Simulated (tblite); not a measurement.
**Run report: C3H10Si3, single-point calculation**

C3H10Si3, SMILES C=C1[SiH2]C[SiH]1[SiH3], computed with GFN1-xTB, R-SCC (tblite 0.8.0).

The geometry: force field.

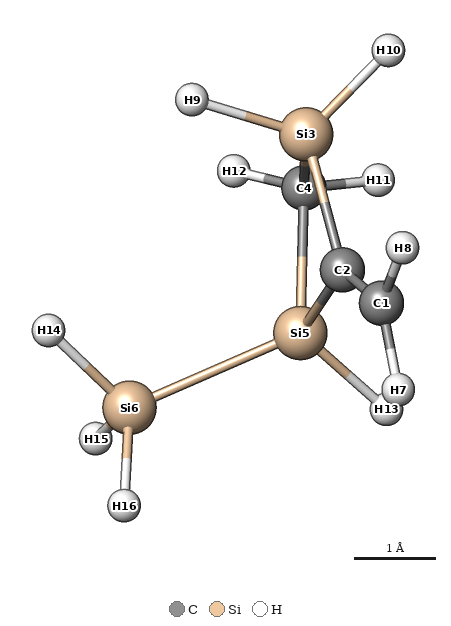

Figure 1. The structure as given in the input (ball-and-stick view, seen at a tilt; atoms are numbered from 1 in the order of the input).

Results in brief

- outcome: converged
- total energy: −17.211978 hartree
- largest force: 2.302 eV/Å
- dipole moment: 0.63 D
- hardware: 1 thread of Intel Xeon @ 2.50GHz (Skylake/Cascade Lake), 189 GiB of memory available, shared host
- wall time: 1.7 s
- peak memory: 0.091 GiB

Settings chosen away from the usual ones: mixer_damping.

Input (run.py)
```python
import json
import numpy as np
from ase.io import read
from tblite.ase import TBLite
from ase.units import kJ, mol as mol_
from ase.units import Debye

mol = read("geom.xyz")
start = mol.get_positions()

mol.calc = TBLite(method="GFN1-xTB", max_iterations=100, mixer_damping=0.6)
print(f"Energy: {mol.get_potential_energy() / (kJ / mol_):.6f} kJ/mol")
print(f"Dipole: {np.linalg.norm(mol.get_dipole_moment()) / Debye:.4f} D")
for a, q in zip(mol, mol.get_charges()):
    print(f"{a.symbol}{a.index + 1} {q:+.4f}")
json.dump(dict(energy=mol.get_potential_energy(), forces=mol.get_forces().tolist(), dipole=mol.get_dipole_moment().tolist(), charges=mol.get_charges().tolist(),
               symbols=mol.get_chemical_symbols(), start=start.tolist(), final=mol.positions.tolist()), open("results.json", "w"))
```

File geom.xyz
```
16

C     -0.203300    -2.171200    -1.352700
C      0.097700    -0.931600    -0.886200
Si     1.695800     0.024700    -0.726200
C      0.782200     1.615400    -0.467800
Si    -0.816200     0.525900    -0.127900
Si    -1.287300     0.312700     2.119600
H     -1.262100    -2.447200    -1.356100
H      0.528500    -2.787200    -1.784100
H      2.464200    -0.376000     0.549400
H      2.531500     0.020000    -1.935000
H      0.603200     2.204500    -1.351800
H      1.058700     2.243000     0.380600
H     -2.032600     0.959100    -0.956000
H     -0.081500    -0.062300     2.886600
H     -1.790900     1.565000     2.684600
H     -2.310900    -0.717400     2.367200
```

Command:
```bash
python run.py
```

Output
```
------------------------------------------------------------
  cycle        total energy    energy error   density error
------------------------------------------------------------
      1     -17.18221923276  -1.7393973E+01   5.1727253E-01
      2     -17.20347692224  -2.1257689E-02   1.9310190E-01
      3     -17.19699362074   6.4833015E-03   8.8534607E-02
      4     -17.21134049165  -1.4346871E-02   1.5159720E-02
      5     -17.21193388951  -5.9339786E-04   3.6326101E-03
      6     -17.21197646604  -4.2576532E-05   6.3460918E-04
      7     -17.21197728220  -8.1615803E-07   2.9302037E-04
      8     -17.21197767127  -3.8907250E-07   1.0370888E-04
      9     -17.21197774289  -7.1618945E-08   2.5816281E-05
     10     -17.21197774588  -2.9871394E-09   5.3033031E-06
------------------------------------------------------------

 total:                                   0.040 sec
Energy: -45190.041354 kJ/mol
Dipole: 0.6259 D
C1 -0.0063
C2 -0.1741
Si3 +0.2596
C4 -0.2553
Si5 +0.2074
Si6 +0.1832
H7 +0.0249
H8 +0.0329
H9 -0.0729
H10 -0.0627
H11 +0.0712
H12 +0.0592
H13 -0.0668
H14 -0.0652
H15 -0.0668
H16 -0.0684
```
